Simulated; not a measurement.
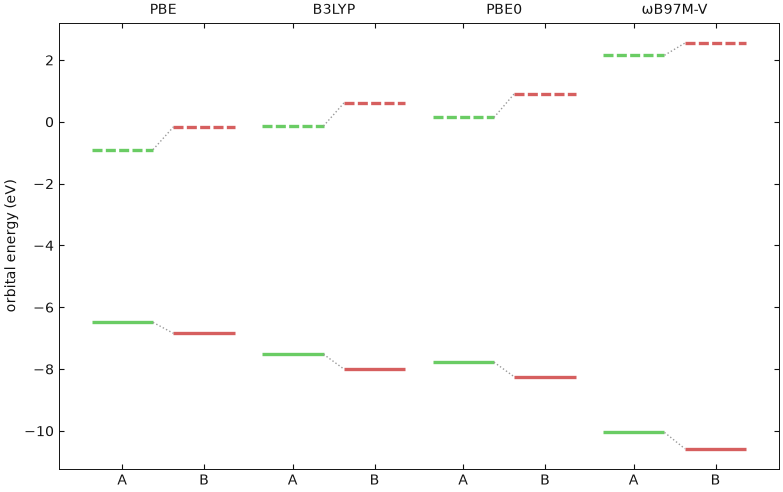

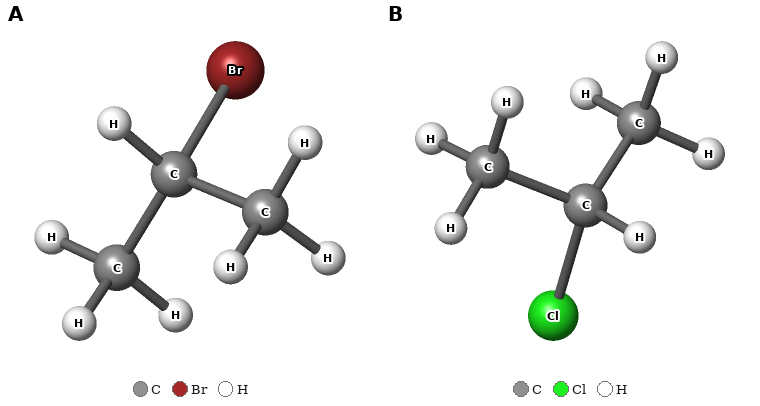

One change: A, C₃H₇Br (SMILES CC(C)Br), becomes B, C₃H₇Cl (SMILES CC(C)Cl). Br on C is replaced by Cl. HOMO (solid) and LUMO (dashed) computed in def2-TZVPP at PBE0-D4/def2-TZVP geometries, both minima by their frequencies, gas phase. Empty levels above zero depend strongly on the basis.

> What does the change do to HOMO and LUMO?

PBE: the HOMO falls by 0.36 eV, the LUMO rises by 0.74 eV, and the separation goes from 5.59 to 6.68 eV. B3LYP: the HOMO falls by 0.48 eV, the LUMO rises by 0.75 eV, and the separation goes from 7.39 to 8.61 eV. PBE0: the HOMO falls by 0.48 eV, the LUMO rises by 0.78 eV, and the separation goes from 7.92 to 9.17 eV. ωB97M-V: the HOMO falls by 0.53 eV, the LUMO rises by 0.40 eV, and the separation goes from 12.20 to 13.13 eV.

> Do the functionals agree on the effect?

They agree on the direction for both levels; the HOMO shift lies between −0.53 and −0.36 eV and the LUMO shift between 0.40 and 0.78 eV, while the separations themselves differ by up to 6.6 eV between functionals.
